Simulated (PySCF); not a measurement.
**Two runs on C$_{3}$H$_{5}$FOSi**

System: C$_{3}$H$_{5}$FOSi.
Method of run 1: GIAO PBE0/6-31G NMR shielding, non-relativistic, gas phase (PySCF 2.14.0).

The geometry comes from this level: PBE0-D3(BJ)/def2-SVP. Text and figures count atoms from 1; the logs count them from 0 in places.

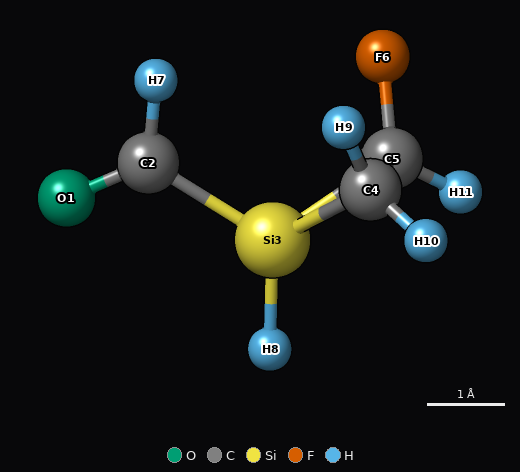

The input geometry (ball-and-stick view, seen at a tilt; atoms are numbered from 1 in the order of the input). Bond lengths as drawn: C–C 1.51 Å, C–F 1.36 Å, C–H 1.10 to 1.13 Å, C–O 1.20 Å, C–Si 1.88 to 1.90 Å and H–Si 1.48 Å.

Input, run 1:
```
{"job": {"kind": "nmr", "xc": "PBE0", "basis": "6-31G", "pop": true}, "charge": 0, "multiplicity": 1}
O      2.983054     0.674709     0.475442
C      1.908824     0.137028     0.569187
Si     0.382272     0.658279    -0.441162
C     -1.244113     0.230725     0.404140
C     -0.874533    -0.729374    -0.696132
F     -0.567177    -1.999158    -0.306888
H      1.751126    -0.728517     1.271103
H      0.501780     1.789040    -1.391385
H     -1.144865    -0.175312     1.418639
H     -2.144440     0.840917     0.272022
H     -1.514150    -0.723647    -1.589082
```

The first line tells a small driver script what to run in PySCF; the rest is the geometry in Å.

Launched with:
```bash
OMP_NUM_THREADS=1 python <driver script> task.json out
```

Hardware: 1 CPU thread, shared host.

Output (run 1):
```
coarse grid: 10160 points
cycle   1  E = -581.1201230067  dE =  9.397e-01  |g| = 8.533e-01  |ddm| = 3.322e+00
cycle   2  E = -580.5537093484  dE =  5.664e-01  |g| = 1.866e+00  |ddm| = 2.558e+00
cycle   3  E = -581.2703441219  dE = -7.166e-01  |g| = 1.951e-01  |ddm| = 1.949e+00
cycle   4  E = -581.2774221229  dE = -7.078e-03  |g| = 8.238e-02  |ddm| = 2.621e-01
cycle   5  E = -581.2787336412  dE = -1.312e-03  |g| = 1.354e-02  |ddm| = 7.950e-02
cycle   6  E = -581.2787758059  dE = -4.216e-05  |g| = 4.834e-03  |ddm| = 1.509e-02
cycle   7  E = -581.2787808081  dE = -5.002e-06  |g| = 1.233e-03  |ddm| = 6.326e-03
final grid: 95224 points
cycle   8  E = -581.2348190928  dE =  6.968e-06  |g| = 1.229e-02  |ddm| = 1.704e-02
cycle   9  E = -581.2347257638  dE =  9.333e-05  |g| = 2.445e-02  |ddm| = 3.040e-02
cycle  10  E = -581.2348502242  dE = -1.245e-04  |g| = 2.433e-03  |ddm| = 2.151e-02
cycle  11  E = -581.2348514363  dE = -1.212e-06  |g| = 2.288e-04  |ddm| = 2.099e-03
cycle  12  E = -581.2348514498  dE = -1.347e-08  |g| = 7.689e-05  |ddm| = 4.130e-04
cycle  13  E = -581.2348514513  dE = -1.579e-09  |g| = 1.823e-05  |ddm| = 9.585e-05
cycle  14  E = -581.2348514514  dE = -8.117e-11  |g| = 6.850e-06  |ddm| = 2.622e-05
converged SCF energy = -581.2348514514

GIAO shielding tensors (ppm)
atom      isotropic    diamagn.    paramagn.     s11        s22        s33       span
  0 O     -563.178     390.973    -954.151  -1592.230   -518.066    420.761   2012.991
  1 C      -23.217     254.763    -277.981   -136.127    -44.419    110.895    247.022
  2 Si     547.285     882.217    -334.932    430.872    464.488    746.495    315.622
  3 C      191.702     258.235     -66.533    165.723    197.763    211.620     45.897
  4 C      128.168     250.873    -122.705     71.364    107.752    205.388    134.024
  5 F      423.048     471.033     -47.985    388.364    416.246    464.534     76.170
  6 H       19.849      27.692      -7.844     13.137     19.662     26.747     13.609
  7 H       29.548      29.205       0.343     24.986     27.008     36.650     11.664
  8 H       30.492      30.524      -0.032     26.388     26.957     38.130     11.742
  9 H       30.898      30.435       0.463     26.148     26.469     40.078     13.930
 10 H       27.253      29.678      -2.426     22.858     26.866     32.033      9.175
```

The input of run 2 differs as follows (lines with − go, lines with + come):
```diff
-"basis": "6-31G"
+"basis": "STO-3G"
```

Predict how the results change.

The total energy of run 2 is 4444.5 kcal/mol higher, which measures the change of settings and not a stability. The HOMO goes from −7.02 to −3.85 eV. The LUMO goes from −1.56 to 2.15 eV. The dipole moment goes from 3.03 to 1.35 D. Of all shieldings, the largest change is that of O1, by +182.7 ppm. The SCF takes 13 iterations against 14. The basis functions go from 68 to 39.

Output (run 2):
```
coarse grid: 10160 points
cycle   1  E = -574.0369002008  dE =  7.837e-01  |g| = 6.647e-01  |ddm| = 4.363e+00
cycle   2  E = -573.6057701743  dE =  4.311e-01  |g| = 1.479e+00  |ddm| = 2.556e+00
cycle   3  E = -574.1924470306  dE = -5.867e-01  |g| = 1.136e-01  |ddm| = 1.730e+00
cycle   4  E = -574.1960539021  dE = -3.607e-03  |g| = 6.186e-02  |ddm| = 2.353e-01
cycle   5  E = -574.1971547552  dE = -1.101e-03  |g| = 8.603e-03  |ddm| = 7.468e-02
cycle   6  E = -574.1971785990  dE = -2.384e-05  |g| = 2.469e-03  |ddm| = 1.467e-02
cycle   7  E = -574.1971803619  dE = -1.763e-06  |g| = 7.414e-04  |ddm| = 4.076e-03
final grid: 95224 points
cycle   8  E = -574.1520330801  dE =  9.694e-06  |g| = 9.126e-03  |ddm| = 1.786e-02
cycle   9  E = -574.1519752903  dE =  5.779e-05  |g| = 1.699e-02  |ddm| = 2.859e-02
cycle  10  E = -574.1520565385  dE = -8.125e-05  |g| = 1.093e-03  |ddm| = 1.887e-02
cycle  11  E = -574.1520569190  dE = -3.805e-07  |g| = 1.079e-04  |ddm| = 1.579e-03
cycle  12  E = -574.1520569239  dE = -4.942e-09  |g| = 2.012e-05  |ddm| = 2.453e-04
cycle  13  E = -574.1520569241  dE = -1.697e-10  |g| = 4.463e-06  |ddm| = 4.396e-05
converged SCF energy = -574.1520569241

GIAO shielding tensors (ppm)
atom      isotropic    diamagn.    paramagn.     s11        s22        s33       span
  0 O     -380.503     380.798    -761.302  -1301.065   -318.402    477.957   1779.022
  1 C       79.763     256.671    -176.907    -23.398     89.259    173.429    196.827
  2 Si     637.350     872.158    -234.808    490.866    600.693    820.492    329.627
  3 C      224.156     253.592     -29.436    204.765    231.508    236.195     31.430
  4 C      176.564     255.056     -78.493    132.047    164.666    232.978    100.931
  5 F      442.371     454.448     -12.077    380.378    469.244    477.491     97.112
  6 H       21.549      30.582      -9.033     15.065     22.899     26.682     11.618
  7 H       30.685      31.306      -0.621     25.340     28.510     38.207     12.867
  8 H       31.209      32.279      -1.069     26.127     28.046     39.455     13.329
  9 H       31.694      31.053       0.641     26.427     27.611     41.043     14.616
 10 H       30.034      30.466      -0.432     25.430     28.060     36.611     11.181
```

The two runs side by side:

| quantity | run 1 | run 2 |
| --- | --- | --- |
| outcome | converged | converged |
| total energy (hartree) | −581.234851 | −574.152057 |
| HOMO (eV) | −7.02 | −3.85 |
| LUMO (eV) | −1.56 | 2.15 |
| dipole moment (D) | 3.03 | 1.35 |
| shielding of O1 (ppm) | −563.2 | −380.5 |
| shielding of C2 (ppm) | −23.2 | 79.8 |
| shielding of Si3 (ppm) | 547.3 | 637.4 |
| shielding of C4 (ppm) | 191.7 | 224.2 |
| shielding of C5 (ppm) | 128.2 | 176.6 |
| shielding of F6 (ppm) | 423.0 | 442.4 |
| shielding of H11 (ppm) | 27.3 | 30.0 |
| SCF iterations | 14 | 13 |
| basis functions | 68 | 39 |
| wall time (shared host) | 5.3 s | 2.7 s |

Hardware for the timed runs behind this: one thread of Arm Neoverse V2. The machines were shared with other jobs.
